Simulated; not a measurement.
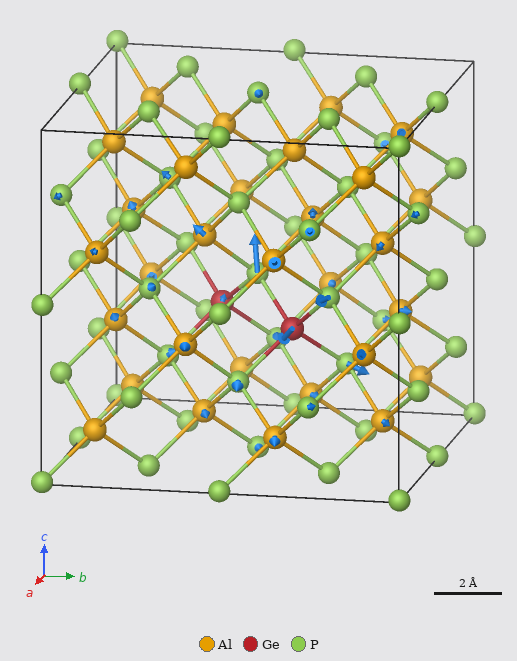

A relaxation of a defect cell of composition Al30Ge2P32. The starting structure is drawn; blue arrows show the displacements, 5 times their true length.

A ball-and-stick model of the cell of the calculation (origin shifted), seen slightly off an axis.

Method: DFT, PBEsol, PAW, plane waves. Settings: plane-wave cutoff 420 eV; k-point mesh 1 × 1 × 1; mesh shifted by (0.25, 0.25, 0.25); no spin polarisation; atoms relaxed in a fixed cell; force threshold 0.03 eV/Å; at most 80 steps.

**What happened in the run?**

The atom that moves furthest is a P atom (0.24 Å roughly along [−1 0 3]). By element the largest moves are P 0.24 Å, Ge 0.21 Å, Al 0.11 Å. The lattice vectors keep their values. Among the contacts that change: Ge–P 2.315 → 2.461 Å, Al–P 2.453 → 2.350 Å, Al–P 2.312 → 2.388 Å, Al–P 2.421 → 2.351 Å. Bond angles that change, for instance: Ge–P–Ge 111.5° → 98.9°, Al–P–Ge 108.6° → 99.7°, P–Ge–P 110.2° → 101.4°. After 6 accepted moves (7 points after the start) the energy has fallen by 0.639 eV per cell of the calculation. Largest force component: 1.4 eV/Å at the start, 0.022 eV/Å at the end. 1 step only repeated the SCF at the same geometry. The run took 8.5 s on 1 × NVIDIA GB300 Max-Q with 8 threads of Arm Neoverse-V2, peak memory 1.9 GiB.
